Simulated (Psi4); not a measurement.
## Single-point calculation of SiNH$_{5}$O$_{3}$

The run: single-point calculation of SiNH$_{5}$O$_{3}$. Method and program: HF/def2-TZVP, RHF (Psi4 1.11).

The geometry comes from this level: PBE0-D4/def2-TZVP.

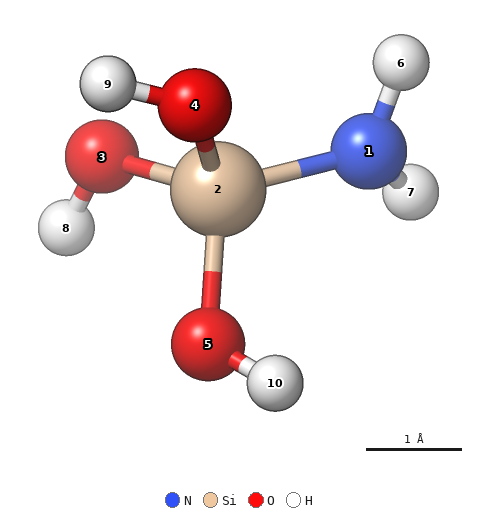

The structure (ball-and-stick view, seen at a tilt; atoms are numbered from 1 in the order of the input). Bond lengths as drawn: H–N 1.01 Å, H–O 0.96 Å, N–Si 1.70 Å and O–Si 1.63 to 1.64 Å.

**Key numbers**

- outcome: converged
- total energy: −571.235925 hartree
- basis functions: 191
- HOMO: −11.35 eV
- LUMO: 3.31 eV
- dipole moment: 1.15 D
- hardware: 1 thread of Intel Xeon @ 2.50GHz (Skylake/Cascade Lake), 16 GiB of memory available, shared host
- wall time: 6.9 s
- peak memory: 0.38 GiB

**Input file (calc.py)**
```python
import psi4

psi4.set_memory('1600 MB')
psi4.set_num_threads(1)
psi4.set_output_file('psi4.out', False)

m = psi4.geometry("""
0 1
N      1.056200    -1.087000     0.091200
Si    -0.160100     0.094500     0.023300
O     -0.099900     1.343300     1.085400
O     -1.526100    -0.744100     0.341400
O     -0.097400     0.839200    -1.438300
H      0.975700    -1.846500     0.746400
H      2.016600    -0.859800    -0.102600
H      0.175700     2.185000     0.720400
H     -2.237200    -0.236000     0.733800
H     -0.020600     0.260300    -2.198000
symmetry c1
""")

psi4.set_options({
    'basis': 'def2-TZVP',
    'scf_type': 'df',
    'orbital_optimizer_package': 'ooo',
})

e, wfn = psi4.energy('hf', molecule=m, return_wfn=True)
print(f'hf energy: {e:.10f} Eh')
for k, v in sorted(psi4.core.scalar_variables().items()):
    print(f'{k:45s} {v:18.10f}')
```

Launched with:
```bash
python calc.py
```

**The program's output**
```
Psi4 1.11 release

   => Loading Basis Set <=

    Name: DEF2-TZVP
    Role: ORBITAL
    Keyword: BASIS

         ---------------------------------------------------------
                                   SCF
                              RHF Reference
                        1 Threads,   1525 MiB Core
         ---------------------------------------------------------

  ==> Geometry <==

    Molecular point group: c1
    Full point group: C1

    Geometry (in Angstrom), charge = 0, multiplicity = 1:

       Center              X                  Y                   Z               Mass
    ------------   -----------------  -----------------  -----------------  -----------------
         N            1.228165339534    -1.191508103813     0.073893139514    14.003074004430
         SI           0.011865339534    -0.010008103813     0.005993139514    27.976926534650
         O            0.072065339534     1.238791896187     1.068093139514    15.994914619570
         O           -1.354134660466    -0.848608103813     0.324093139514    15.994914619570
         O            0.074565339534     0.734691896187    -1.455606860486    15.994914619570
         H            1.147665339534    -1.951008103813     0.729093139514     1.007825032230
         H            2.188565339534    -0.964308103813    -0.119906860486     1.007825032230
         H            0.347665339534     2.080491896187     0.703093139514     1.007825032230
         H           -2.065234660466    -0.340508103813     0.716493139514     1.007825032230
         H            0.151365339534     0.155791896187    -2.215306860486     1.007825032230

  Running in c1 symmetry.

  Rotational constants: A =      0.13927  B =      0.13226  C =      0.11832 [cm^-1]
  Rotational constants: A =   4175.25271  B =   3964.93773  C =   3547.09351 [MHz]
  Nuclear repulsion =  267.924101547765758

  Charge       = 0
  Multiplicity = 1
  Electrons    = 50
  Nalpha       = 25
  Nbeta        = 25

  ==> Algorithm <==

  SCF Algorithm Type is DF.
  DIIS enabled.
  MOM disabled.
  Fractional occupation disabled.
  Guess Type is SAD.
  Energy threshold   = 1.00e-06
  Density threshold  = 1.00e-06
  Integral threshold = 1.00e-12

  ==> Primary Basis <==

  Basis Set: DEF2-TZVP
    Blend: DEF2-TZVP
    Number of shells: 77
    Number of basis functions: 191
    Number of Cartesian functions: 216
    Spherical Harmonics?: true
    Max angular momentum: 3

   => Loading Basis Set <=

    Name: (DEF2-TZVP AUX)
    Role: JKFIT
    Keyword: DF_BASIS_SCF

  ==> Integral Setup <==

  DFHelper Memory: AOs need 0.150 GiB; user supplied 1.118 GiB.
  SCF_SUBTYPE=INCORE selected. In-core MEM_DF algorithm will be used.
  Using in-core AOs.

  ==> MemDFJK: Density-Fitted J/K Matrices <==

    J tasked:                   Yes
    K tasked:                   Yes
    wK tasked:                   No
    Memory [MiB]:              1144
    Algorithm:                 Core
    Schwarz Cutoff:           1E-12
    Mask sparsity (%):       2.0833
    Fitting Condition:        1E-10

   => Auxiliary Basis Set <=

  Basis Set: (DEF2-TZVP AUX)
    Blend: DEF2-UNIVERSAL-JKFIT
    Number of shells: 168
    Number of basis functions: 526
    Number of Cartesian functions: 627
    Spherical Harmonics?: true
    Max angular momentum: 4

  Minimum eigenvalue in the overlap matrix is 1.8962523641E-03.
  Reciprocal condition number of the overlap matrix is 2.9511022534E-04.
    Using symmetric orthogonalization.

  ==> Pre-Iterations <==

  SCF Guess: Superposition of Atomic Densities via on-the-fly atomic UHF (no occupation information).

   -------------------------
    Irrep   Nso     Nmo
   -------------------------
     A        191     191
   -------------------------
    Total     191     191
   -------------------------

  ==> Iterations <==

                           Total Energy        Delta E     RMS |[F,P]|

   @DF-RHF iter SAD:  -569.98521827227046   -5.69985e+02   0.00000e+00
   @DF-RHF iter   1:  -570.96844153229813   -5.70968e+02   4.37554e-03 ADIIS+DIIS
   @DF-RHF iter   2:  -571.15846792148000   -1.90026e-01   2.54798e-03 EDIIS+DIIS
   @DF-RHF iter   3:  -571.23444126634695   -7.59733e-02   2.32466e-04 ADIIS+DIIS
   @DF-RHF iter   4:  -571.23580726362525   -1.36600e-03   6.96958e-05 ADIIS+DIIS
   @DF-RHF iter   5:  -571.23591225159510   -1.04988e-04   2.36058e-05 DIIS
   @DF-RHF iter   6:  -571.23592358890369   -1.13373e-05   7.38216e-06 DIIS
   @DF-RHF iter   7:  -571.23592499867755   -1.40977e-06   2.01958e-06 DIIS
   @DF-RHF iter   8:  -571.23592513126005   -1.32582e-07   6.19829e-07 Converged
  Energy and wave function converged.

  ==> Post-Iterations <==

    Orbital Energies [Eh]
    ---------------------

    Doubly Occupied:

       1A    -68.809103     2A    -20.553649     3A    -20.549365
       4A    -20.548461     5A    -15.531052     6A     -6.148480
       7A     -4.257317     8A     -4.257186     9A     -4.256639
      10A     -1.363691    11A     -1.330543    12A     -1.323767
      13A     -1.135120    14A     -0.765722    15A     -0.711466
      16A     -0.701161    17A     -0.656194    18A     -0.616309
      19A     -0.579429    20A     -0.555993    21A     -0.545173
      22A     -0.522583    23A     -0.511136    24A     -0.498048
      25A     -0.417198

    Virtual:

      26A      0.121589    27A      0.162121    28A      0.168748
      29A      0.173244    30A      0.198317    31A      0.241692
      32A      0.253891    33A      0.267456    34A      0.324680
      35A      0.375822    36A      0.392306    37A      0.405502
      38A      0.438725    39A      0.488972    40A      0.492046
      41A      0.520985    42A      0.542321    43A      0.557980
      44A      0.587006    45A      0.604040    46A      0.623683
      47A      0.644038    48A      0.656354    49A      0.675722
      50A      0.685900    51A      0.700850    52A      0.715025
      53A      0.736340    54A      0.748403    55A      0.756688
      56A      0.774384    57A      0.802541    58A      0.842414
      59A      0.869013    60A      0.890080    61A      0.946257
      62A      0.962358    63A      0.964932    64A      0.984807
      65A      1.179500    66A      1.234206    67A      1.243727
      68A      1.262887    69A      1.299839    70A      1.326308
      71A      1.341930    72A      1.358089    73A      1.405028
      74A      1.460323    75A      1.497564    76A      1.519994
      77A      1.556945    78A      1.587868    79A      1.627289
      80A      1.650423    81A      1.697381    82A      1.757827
      83A      1.815535    84A      1.829915    85A      1.853918
      86A      1.866628    87A      1.919858    88A      1.927010
      89A      1.942742    90A      1.977749    91A      2.039784
      92A      2.057302    93A      2.083614    94A      2.094737
      95A      2.179485    96A      2.186920    97A      2.212700
      98A      2.260384    99A      2.281258   100A      2.310033
     101A      2.338045   102A      2.376964   103A      2.402547
     104A      2.466971   105A      2.541691   106A      2.549355
     107A      2.582834   108A      2.589274   109A      2.615909
     110A      2.669494   111A      2.700223   112A      2.734625
     113A      2.763239   114A      2.783797   115A      2.824760
     116A      2.891785   117A      2.952656   118A      3.085050
     119A      3.109195   120A      3.120605   121A      3.155184
     122A      3.189423   123A      3.240100   124A      3.258948
     125A      3.333399   126A      3.360244   127A      3.412050
     128A      3.531153   129A      3.681336   130A      3.805777
     131A      3.858317   132A      3.962750   133A      4.191682
     134A      4.261064   135A      4.315822   136A      4.543714
     137A      4.583184   138A      4.705301   139A      4.739926
     140A      4.867445   141A      5.135101   142A      5.208894
     143A      5.290511   144A      5.456595   145A      5.492012
     146A      5.551467   147A      5.580058   148A      5.584134
     149A      5.605198   150A      5.623295   151A      5.641108
     152A      5.658595   153A      5.683070   154A      5.699400
     155A      5.731195   156A      5.733668   157A      5.777344
     158A      5.811169   159A      5.881902   160A      5.892456
     161A      5.912975   162A      5.956023   163A      5.976219
     164A      5.999123   165A      6.143342   166A      6.710625
     167A      6.732103   168A      6.740840   169A      6.888881
     170A      6.950882   171A      6.977257   172A      7.036602
     173A      7.087523   174A      7.109031   175A      7.126576
     176A      7.165514   177A      7.177039   178A      7.227691
     179A      7.233660   180A      7.247948   181A      7.429738
     182A      7.521184   183A      7.530294   184A      7.595144
     185A      7.640408   186A      7.726410   187A     12.720283
     188A     33.070561   189A     45.032697   190A     45.088597
     191A     45.122961

    Final Occupation by Irrep:
              A
    DOCC [    25 ]
    NA   [    25 ]
    NB   [    25 ]

  @DF-RHF Final Energy:  -571.23592513126619

   => Energetics <=

    Nuclear Repulsion Energy =            267.9241015477657584
    One-Electron Energy =               -1324.0304799471841761
    Two-Electron Energy =                 484.8704532681521755
    Total Energy =                       -571.2359251312661854

Computation Completed

Properties will be evaluated at   0.000000,   0.000000,   0.000000 [a0]

Properties computed using the SCF density matrix

 Multipole Moments:

 ------------------------------------------------------------------------------------
     Multipole            Electronic (a.u.)      Nuclear  (a.u.)        Total (a.u.)
 ------------------------------------------------------------------------------------

 L = 1.  Multiply by 2.5417464519 to convert [e a0] to [Debye]
 Dipole X            :         -1.2553472            1.6502354            0.3948882
 Dipole Y            :          1.0436090           -0.9471405            0.0964684
 Dipole Z            :         -0.0277877           -0.1752589           -0.2030466
 Magnitude           :                                                    0.4543905

 ------------------------------------------------------------------------------------

	total time  =          5 seconds =       0.08 minutes
```

**Standard output**
```
hf energy: -571.2359251313 Eh
CURRENT ENERGY                                   -571.2359251313
CURRENT REFERENCE ENERGY                         -571.2359251313
HF KINETIC ENERGY                                 570.9104490672
HF POTENTIAL ENERGY                             -1142.1463741984
HF TOTAL ENERGY                                  -571.2359251313
HF VIRIAL RATIO                                     2.0005701000
NUCLEAR REPULSION ENERGY                          267.9241015478
ONE-ELECTRON ENERGY                             -1324.0304799472
SCF ITERATION ENERGY                             -571.2359251313
SCF ITERATIONS                                      8.0000000000
SCF TOTAL ENERGY                                 -571.2359251313
TWO-ELECTRON ENERGY                               484.8704532682
```

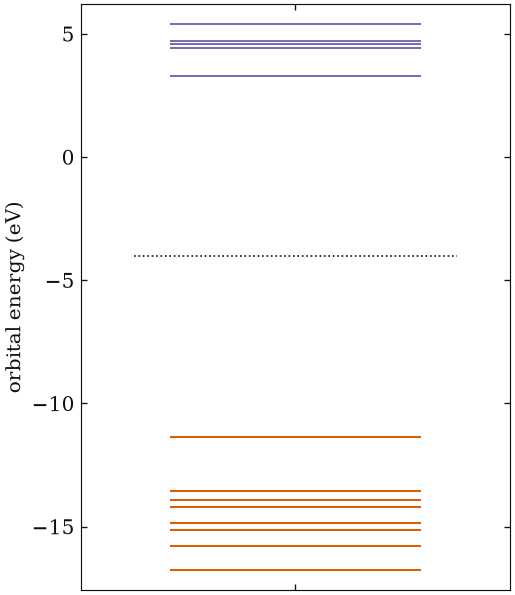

Orbital energies near the frontier; the dotted line parts filled from empty levels, and levels within 0.02 eV of each other stand side by side. Highest filled −11.35 eV, lowest empty 3.31 eV, 14.66 eV apart.
